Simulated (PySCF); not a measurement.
# PtOF₂: structure of the singlet

The task is one start of a wider search on PtOF₂: the singlet, from a PBE0 minimum start. It is relaxed, tested by its Hessian and followed downhill if it is a saddle.

Method: PBE0, basis Pt def2-SVP with ECP60, O def2-SVP, F def2-SVP, scalar-relativistic core potentials, no spin–orbit coupling, density fitting; program: PySCF 2.14.0.

## Step 1: The system as given

4 atoms, charge 0, spin multiplicity 1.

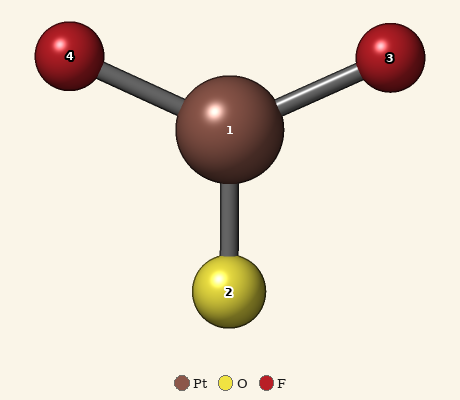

Start geometry, drawn with platinum brown, oxygen yellow, fluorine red; atoms are numbered from 1 in the order of the file.

Coordinates in bohr (charge 0 multiplicity 1):
```
Pt   -0.0022   -0.0144   -0.0003
O     0.0000   -3.2420    0.0035
F     0.0113    1.4403   -3.1926
F     0.0113    1.4368    3.1928
```

## Step 2: Finding the electronic state

One driver script runs all steps and calls PySCF; scf.py shows how it sets up the SCF of each step. The optimiser is the driver's own. After this first run the driver tries any further starts and a stability analysis.

File scf.py:

```python
from pyscf import gto, scf, dft
mol = gto.M(atom='''
Pt    -0.001170    -0.007610    -0.000160
O     -0.000000    -1.715610     0.001840
F      0.005980     0.762170    -1.689470
F      0.005980     0.760340     1.689570''',
    basis={'Pt': 'def2-SVP', 'O': 'def2-SVP', 'F': 'def2-SVP'},
    ecp={'Pt': 'def2-SVP'},
    charge=0, spin=0)
mf = dft.RKS(mol, xc='PBE0')
mf.grids.atom_grid = (50, 194)
aux = {'Pt': 'def2-universal-JKFIT', 'O': 'def2-universal-JKFIT', 'F': 'def2-universal-JKFIT'}
mf = mf.density_fit(auxbasis=aux)
mf.conv_tol = 1e-08
mf.diis_space = 10
mf.max_cycle = 60
mf.init_guess = 'minao'
mf.verbose = 4
mf.kernel()
```

Command:

```sh
OMP_NUM_THREADS=2 python axn.py task.json out
```

The log of the run:

```text
init E= -382.192019448613
  HOMO = -0.707584119769372  LUMO = -0.667518296590782  gap/eV = 1.09025
cycle= 1 E= -393.426150005769  delta_E= -11.2  |g|= 0.943  |ddm|= 7.92
  HOMO = -0.135017963459784  LUMO = -0.0309903599056369  gap/eV = 2.83074
cycle= 2 E= -392.913539382382  delta_E= 0.513  |g|= 1.81  |ddm|= 2.32
  HOMO = -0.24448409062353  LUMO = -0.143984015009597  gap/eV = 2.73475
cycle= 3 E= -393.539458340174  delta_E= -0.626  |g|= 0.681  |ddm|= 1.77
  HOMO = -0.313609089106084  LUMO = -0.199140443237393  gap/eV = 3.11485
cycle= 4 E= -393.627119748711  delta_E= -0.0877  |g|= 0.12  |ddm|= 0.533
  HOMO = -0.299501949415099  LUMO = -0.186978747343975  gap/eV = 3.06191
cycle= 5 E= -393.62827656107  delta_E= -0.00116  |g|= 0.101  |ddm|= 0.151
  HOMO = -0.305436235382523  LUMO = -0.191122895966561  gap/eV = 3.11062
cycle= 6 E= -393.630223012346  delta_E= -0.00195  |g|= 0.00596  |ddm|= 0.074
  HOMO = -0.305629915425037  LUMO = -0.191030665759989  gap/eV = 3.11840
cycle= 7 E= -393.630229023003  delta_E= -6.01e-06  |g|= 0.0028  |ddm|= 0.00576
  HOMO = -0.305930947705669  LUMO = -0.191247408316926  gap/eV = 3.12070
cycle= 8 E= -393.630230451938  delta_E= -1.43e-06  |g|= 0.00114  |ddm|= 0.0029
  HOMO = -0.305923780901271  LUMO = -0.191256669088013  gap/eV = 3.12025
cycle= 9 E= -393.630230773151  delta_E= -3.21e-07  |g|= 7.52e-05  |ddm|= 0.00148
  HOMO = -0.305926664850695  LUMO = -0.191255275530665  gap/eV = 3.12037
cycle= 10 E= -393.630230780175  delta_E= -7.02e-09  |g|= 6.79e-05  |ddm|= 0.000417
  HOMO = -0.305935297766887  LUMO = -0.191255081072089  gap/eV = 3.12061
Extra cycle  E= -393.63023076808  delta_E= 1.21e-08  |g|= 0.00026  |ddm|= 0.000233
converged SCF energy = -393.63023076808
```

This step, with its further starts and checks, ran for 3.8 s (2 threads of Arm Neoverse N1, shared host).

No lower closed-shell solution turned up in the test of internal stability.

## Step 3: PBE0 minimum start, singlet: relaxation

The program finds C2v symmetry in the start, which this walk keeps.

Changes to scf.py since step 2:

```diff
@@ -3,4 +3,4 @@
-Pt    -0.001170    -0.007610    -0.000160
-O     -0.000000    -1.715610     0.001840
-F      0.005980     0.762170    -1.689470
-F      0.005980     0.760340     1.689570''',
+Pt    -0.000017    -0.007615    -0.000000
+O     -0.003811    -1.715604    -0.000002
+F      0.001689     0.761265    -1.689519
+F      0.001693     0.761260     1.689521''',
@@ -17 +16,0 @@
-mf.init_guess = 'minao'
```

Energy and gradient, step by step:

```csv
step,energy (Eh),change (kJ/mol),largest symmetric gradient (Eh/bohr)
0,-393.630234,0.00,0.00030
1,-393.630235,0.00,0.00010
```

The walk took 4.4 s.

Positions (Å) and forces (eV/Å) along the way:

```
step 0
Pt   0.000  -0.008   0.000   0.000  -0.016   0.000
O   -0.004  -1.716   0.000   0.000  -0.001   0.000
F    0.002   0.761  -1.690   0.000   0.008  -0.004
F    0.002   0.761   1.690   0.000   0.008   0.004
step 1
Pt   0.000  -0.008   0.000   0.000  -0.005   0.000
O   -0.004  -1.716   0.000   0.000   0.001   0.000
F    0.002   0.762  -1.689   0.000   0.002   0.004
F    0.002   0.762   1.689   0.000   0.002  -0.004
```

It settles in C2v symmetry, 0.0 kJ/mol below the start, after 1 steps: Pt–F 1.857 Å (×2), Pt–O 1.708 Å; F–Pt–F 131.0°, F–Pt–O 114.5° (×2).

## Step 4: Hessian and properties

On the finer grid the gradient is checked again; gradients at displacements of ±0.02 bohr then give force constants and infrared intensities.

Changes to scf.py since step 3:

```diff
@@ -3,4 +3,4 @@
-Pt    -0.000017    -0.007615    -0.000000
-O     -0.003811    -1.715604    -0.000002
-F      0.001689     0.761265    -1.689519
-F      0.001693     0.761260     1.689521''',
+Pt    -0.000020    -0.008802    -0.000000
+O     -0.003813    -1.716594    -0.000002
+F      0.001694     0.763313    -1.688638
+F      0.001698     0.763308     1.688640''',
@@ -11 +11 @@
-mf.grids.atom_grid = (50, 194)
+mf.grids.atom_grid = (75, 302)
@@ -14 +14 @@
-mf.conv_tol = 1e-08
+mf.conv_tol = 1e-10
```

The driver hands on the density of the step before, so the log starts near convergence.

SCF at the final geometry:

```text
init E= -393.630272579242
  HOMO = -0.305900825406063  LUMO = -0.191123474659189  gap/eV = 3.12325
cycle= 1 E= -393.630272579188  delta_E= 5.43e-11  |g|= 1.67e-05  |ddm|= 1.45e-05
  HOMO = -0.305899053046094  LUMO = -0.191123394009285  gap/eV = 3.12320
cycle= 2 E= -393.630272578341  delta_E= 8.47e-10  |g|= 6.7e-05  |ddm|= 5.78e-05
  HOMO = -0.305900749681758  LUMO = -0.191123707246465  gap/eV = 3.12324
cycle= 3 E= -393.630272579244  delta_E= -9.03e-10  |g|= 1.29e-06  |ddm|= 4.59e-05
  HOMO = -0.305900617979045  LUMO = -0.191123588356046  gap/eV = 3.12324
cycle= 4 E= -393.630272579247  delta_E= -2.27e-12  |g|= 3.19e-07  |ddm|= 1.27e-06
  HOMO = -0.305900614680993  LUMO = -0.191123563580533  gap/eV = 3.12324
Extra cycle  E= -393.630272579247  delta_E= -3.41e-13  |g|= 5.96e-07  |ddm|= 6.82e-07
converged SCF energy = -393.630272579247
```

The whole step took 46 s.

Geometry: C2v; Pt–F 1.857 Å (×2), Pt–O 1.708 Å; F–Pt–F 130.9°, F–Pt–O 114.6° (×2).

Harmonic modes (main isotopes):

```json
{"symmetry": "a1", "ω (cm⁻¹)": "163", "IR (km/mol)": "4.5", "type": "bend"}
{"symmetry": "b1", "ω (cm⁻¹)": "204", "IR (km/mol)": "8.1", "type": "bend"}
{"symmetry": "b2", "ω (cm⁻¹)": "220", "IR (km/mol)": "3.3", "type": "bend"}
{"symmetry": "a1", "ω (cm⁻¹)": "667", "IR (km/mol)": "37.4", "type": "stretch"}
{"symmetry": "b2", "ω (cm⁻¹)": "694", "IR (km/mol)": "83.3", "type": "stretch"}
{"symmetry": "a1", "ω (cm⁻¹)": "960", "IR (km/mol)": "32.7", "type": "stretch"}
```

No imaginary mode, so this is a minimum.

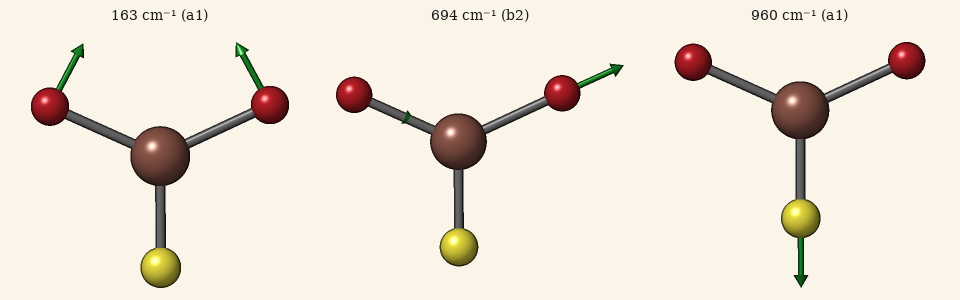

How the atoms move in 3 of the modes.

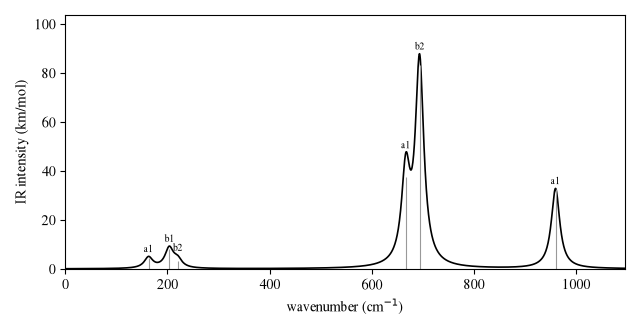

The harmonic infrared spectrum (widths in cm⁻¹). Lines are broadened to a width of 20 cm⁻¹ (Lorentzian).

Properties at this point:

```
Dipole moment                                                   : 0.44 D
Highest occupied level                                          : -8.32 eV
Lowest empty level                                              : -5.20 eV
Rotational constants                                            : 0.2433, 0.1556, 0.0949 cm⁻¹
Zero-point energy                                               : 17.4 kJ/mol
Principal polarisabilities                                      : 21.7, 33.2, 38.1 bohr³
Atomisation energy without zero-point energy                    : 938 kJ/mol
Principal traceless quadrupole moments about the centre of mass : -3.18, 0.02, 3.17 D Å
Entropy at 298.15 K and 1 bar                                   : 309.8 J/(mol K)
Heat capacity Cp at 298.15 K                                    : 65.4 J/(mol K)
Enthalpy at 298.15 K above 0 K                                  : 15.14 kJ/mol
Rotational symmetry number                                      : 2
```

Charges (e) and bond orders:

| atom | Mulliken | Löwdin | polar tensor | Mayer order to Pt1 |
| --- | --- | --- | --- | --- |
| Pt1 | 0.90 | 0.38 | 1.28 | – |
| O2 | -0.26 | -0.07 | -0.37 | 1.77 |
| F3,4 | -0.32 | -0.15 | -0.45 | 0.91 |

Mulliken populations on Pt1 (outside its core potential): s 2.67, p 6.31, d 8.06, f 0.07.

## Step 5: A spin-polarised start

A stability analysis found the closed shell of the lowest minimum unstable towards spin polarisation, so the unrestricted solution is followed.

The program finds C2v symmetry in the start, which may break. Threshold on the gradient: 0.0003 Eh/bohr, with a further test on the energy change.

Changes to scf.py since step 4:

```diff
@@ -3,4 +3,4 @@
-Pt    -0.000020    -0.008802    -0.000000
-O     -0.003813    -1.716594    -0.000002
-F      0.001694     0.763313    -1.688638
-F      0.001698     0.763308     1.688640''',
+Pt    -0.000018    -0.008121    -0.000000
+O     -0.003812    -1.715913    -0.000002
+F      0.001695     0.763994    -1.688638
+F      0.001699     0.763990     1.688640''',
@@ -10,2 +10,2 @@
-mf = dft.RKS(mol, xc='PBE0')
-mf.grids.atom_grid = (75, 302)
+mf = dft.UKS(mol, xc='PBE0')
+mf.grids.atom_grid = (50, 194)
@@ -14 +14 @@
-mf.conv_tol = 1e-10
+mf.conv_tol = 1e-08
```

The optimiser's trace:

| step | energy (Eh) | change (kJ/mol) | largest gradient (Eh/bohr) |
| --- | --- | --- | --- |
| 0 | -393.633813 | 0.00 | 0.01039 |
| 1 | -393.634911 | -2.88 | 0.00527 |
| 2 | -393.635754 | -5.10 | 0.00731 |
| 3 | -393.635953 | -5.62 | 0.00542 |
| 4 | -393.636304 | -6.54 | 0.00419 |
| 5 | -393.636472 | -6.98 | 0.00079 |
| 6 | -393.636475 | -6.99 | 0.00016 |

The walk took 27 s.

Positions (Å) and forces (eV/Å) along the way:

```
step 0
Pt   0.000  -0.008   0.000   0.001   0.245   0.000
O   -0.004  -1.716   0.000   0.000  -0.243   0.000
F    0.002   0.764  -1.689   0.000  -0.001  -0.534
F    0.002   0.764   1.689   0.000  -0.001   0.534
step 1
Pt   0.000   0.013   0.000   0.001   0.271   0.000
O   -0.004  -1.703   0.000   0.000   0.158   0.000
F    0.002   0.747  -1.730  -0.001  -0.214   0.034
F    0.002   0.747   1.730  -0.001  -0.214  -0.034
step 3
Pt  -0.020   0.069   0.000   0.208   0.279  -0.001
O    0.002  -1.647   0.000  -0.050   0.084   0.000
F    0.009   0.691  -1.783  -0.079  -0.182   0.234
F    0.009   0.691   1.783  -0.079  -0.181  -0.233
step 6
Pt   0.000   0.116   0.000  -0.002  -0.008   0.001
O   -0.003  -1.599   0.000   0.001   0.008   0.000
F    0.001   0.644  -1.804   0.001   0.000  -0.005
F    0.001   0.644   1.804   0.001   0.000   0.004
```

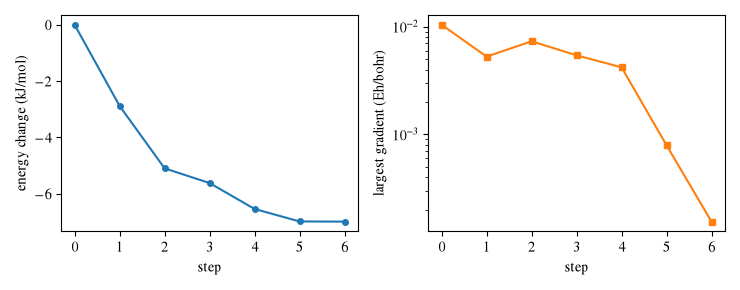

Energy and largest gradient along the walk.

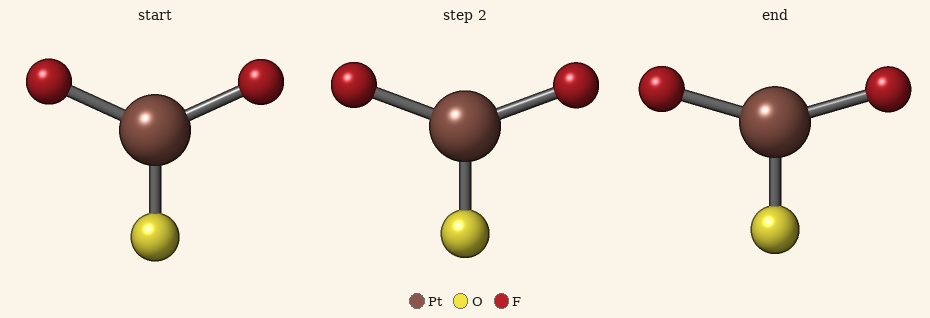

Start and end of the relaxation, with a step between.

It settles in C2v symmetry, 7.0 kJ/mol below the start, after 6 steps: Pt–F 1.880 Å (×2), Pt–O 1.716 Å; F–Pt–F 147.4°, F–Pt–O 106.3° (×2).

## Step 6: Vibrations and properties at this point

The same treatment as at the point before.

Changes to scf.py since step 5:

```diff
@@ -3,4 +3,4 @@
-Pt    -0.000018    -0.008121    -0.000000
-O     -0.003812    -1.715913    -0.000002
-F      0.001695     0.763994    -1.688638
-F      0.001699     0.763990     1.688640''',
+Pt     0.000043     0.023676     0.000000
+O     -0.003054    -1.691610    -0.000001
+F      0.001014     0.562851    -1.799575
+F      0.001018     0.562848     1.799576''',
@@ -11 +11 @@
-mf.grids.atom_grid = (50, 194)
+mf.grids.atom_grid = (75, 302)
@@ -14 +14 @@
-mf.conv_tol = 1e-08
+mf.conv_tol = 1e-10
```

Log of the central SCF (cycles and frontier levels):

```text
init E= -393.636513703544
[... the frontier-level lines of each cycle are left out ...]
cycle= 1 E= -393.636513703428  delta_E= 1.16e-10  |g|= 1.81e-05  |ddm|= 1.71e-05
cycle= 2 E= -393.636513701612  delta_E= 1.82e-09  |g|= 6.95e-05  |ddm|= 6.15e-05
cycle= 3 E= -393.636513703546  delta_E= -1.93e-09  |g|= 5.09e-06  |ddm|= 5.02e-05
cycle= 4 E= -393.636513703557  delta_E= -1.1e-11  |g|= 3.16e-07  |ddm|= 3.55e-06
Extra cycle  E= -393.636513703558  delta_E= -6.82e-13  |g|= 7.18e-07  |ddm|= 1.28e-06
converged SCF energy = -393.636513703558  <S^2> = 0.79405998  2S+1 = 2.0435851
```

The whole step ran for 91 s (2 threads of Arm Neoverse N1, shared host).

Geometry: C2v; Pt–F 1.879 Å (×2), Pt–O 1.715 Å; F–Pt–F 146.6°, F–Pt–O 106.7° (×2).

Modes, for the most abundant isotopes:

```csv
ω (cm⁻¹),IR (km/mol),μ (u),type
149,3.9,21.41,bend
149,4.4,17.78,bend
219,9.3,22.76,bend
639,24.5,19.30,stretch
673,114,21.97,stretch
930,10.4,17.15,stretch
```

All wavenumbers are real: a minimum.

The SCF density has lower symmetry than the nuclear frame, so the modes carry no labels.

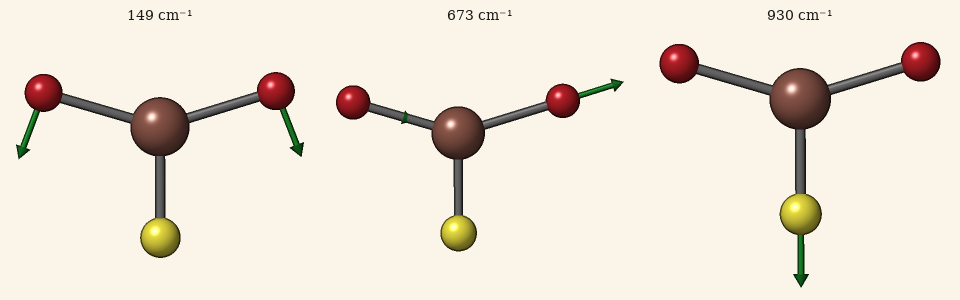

Displacements of 3 of the modes, as arrows (one member where a mode is degenerate).

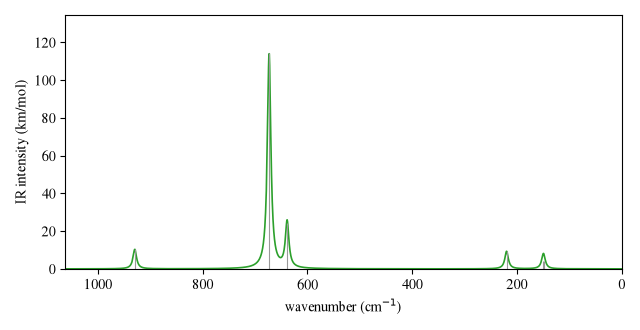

The harmonic infrared spectrum (widths in cm⁻¹). Lines are broadened to a width of 8 cm⁻¹ (Lorentzian).

Properties at this point:

- Dipole moment: 0.56 D
- Highest occupied level: -9.05 eV
- Lowest empty level: -5.37 eV
- Rotational constants: 0.2911, 0.137, 0.09315 cm⁻¹
- Zero-point energy: 16.5 kJ/mol
- Principal polarisabilities: 22.0, 35.8, 37.2 bohr³
- Atomisation energy without zero-point energy: 954 kJ/mol
- Principal traceless quadrupole moments about the centre of mass: -7.15, 3.16, 3.99 D Å
- Entropy at 298.15 K and 1 bar: 313.2 J/(mol K)
- Heat capacity Cp at 298.15 K: 66.4 J/(mol K)
- Enthalpy at 298.15 K above 0 K: 15.52 kJ/mol
- Rotational symmetry number: 2
- Spin squared ⟨S²⟩: 0.794

Charges (e) and bond orders:

```csv
atom,Mulliken,Löwdin,polar tensor,spin (Mulliken),Mayer order to Pt1
Pt1,0.89,0.38,1.24,0.00,–
O2,-0.20,-0.01,-0.27,0.00,1.80
"F3,4",-0.35,-0.19,-0.49,0.00,0.88
```

Outer orbital energies (eV). α occupied: -13.55, -12.38, -12.11, -12.11, -11.28, -9.80, -9.32, -9.05; empty: -5.37, -4.11, -0.96, 0.51. β occupied: -13.55, -12.38, -12.11, -12.11, -11.28, -9.80, -9.32, -9.05; empty: -5.37, -4.11, -0.96, 0.51.

Mulliken populations on Pt1 (outside its core potential): s 2.69, p 6.30, d 8.05, f 0.06.

## Step 7: The points found, side by side

| spin | group | bonds | imaginary modes (cm⁻¹) | ΔE (kJ/mol) | with zero-point energy |
| --- | --- | --- | --- | --- | --- |
| broken-symmetry (Ms = 0) | C2v (density of lower symmetry) | Pt–F 1.879 Å (×2), Pt–O 1.715 Å | none | 0.0 | 0.0 |
| singlet | C2v | Pt–F 1.857 Å (×2), Pt–O 1.708 Å | none | 16.4 | 17.3 |

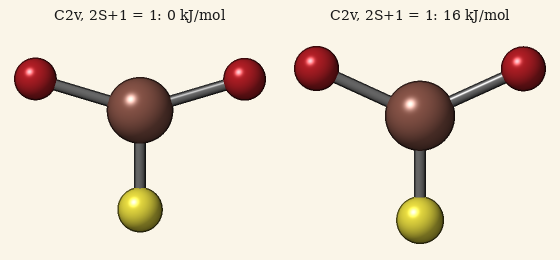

The points, lowest first (platinum brown, oxygen yellow, fluorine red).

## Step 8: Outcome

```
                                          quantity                                                               value
                                           minimum                                       broken-symmetry (Ms = 0), C2v
                                          geometry  Pt–F 1.879 Å (×2), Pt–O 1.715 Å; F–Pt–F 146.6°, F–Pt–O 106.7° (×2)
                                wavenumbers (cm⁻¹)                                        149, 149, 219, 639, 673, 930
                                     dipole moment                                                              0.56 D
highest occupied, lowest empty level (either spin)                                                     -9.05, -5.37 eV
                        polar-tensor charge of Pt1                                                             +1.24 e
                                 zero-point energy                                                         16.5 kJ/mol
                               entropy at 298.15 K                                                     313.2 J/(mol K)
         atomisation energy (no zero-point energy)                                                          954 kJ/mol
                                              ⟨S²⟩                                                               0.794
```

The PBE0 minimum start keeps its C2v symmetry and ends in a minimum. The determinant is spin-contaminated (⟨S²⟩ = 0.79 against 0.00), so it is no pure spin state. The strongest infrared band lies at 673 cm⁻¹ (stretch). Only this shape and spin were tried, so other structures or states may lie lower. The determinant is spin-contaminated (⟨S²⟩ = 0.79, pure value 0.00). The SCF density has lower symmetry than the nuclear frame. With an element this heavy the missing spin–orbit coupling can shift these numbers.

The search up to here took 3 min.
